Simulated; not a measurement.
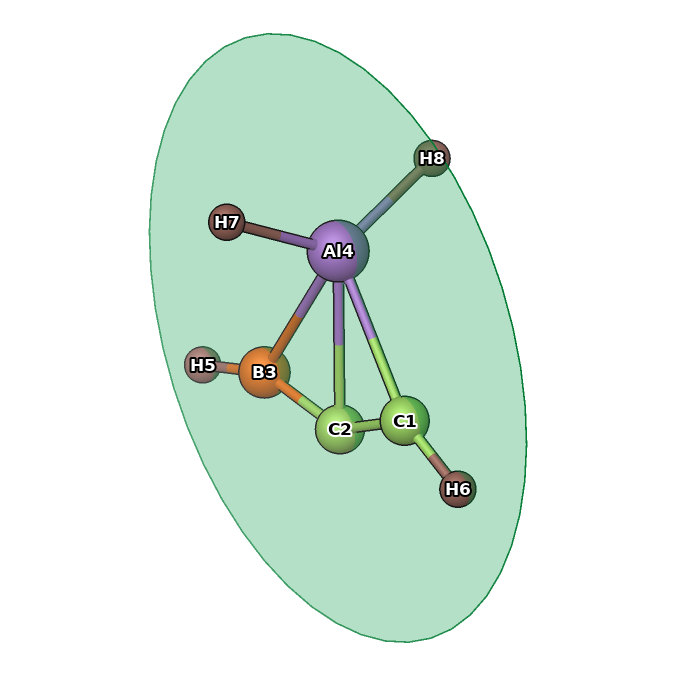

A disc through the centre of mass is drawn in. Distant atoms are faded towards the background colour. Computed geometry: PBE-D4/def2-SVP optimisation. No frequency run is at hand to confirm it as a minimum.

Is the plane of the disc a mirror plane of the structure?

Answer. Yes. The reflection leaves C1, C2, B3, Al4, H5, H6 in place and moves H7 ↔ H8. The point group is Cs.

The calculation behind this (8 atoms in its input) took 22 s of wall time on 2 threads of Arm Neoverse V2. The host was shared, so the time is rough. The program was a development build.
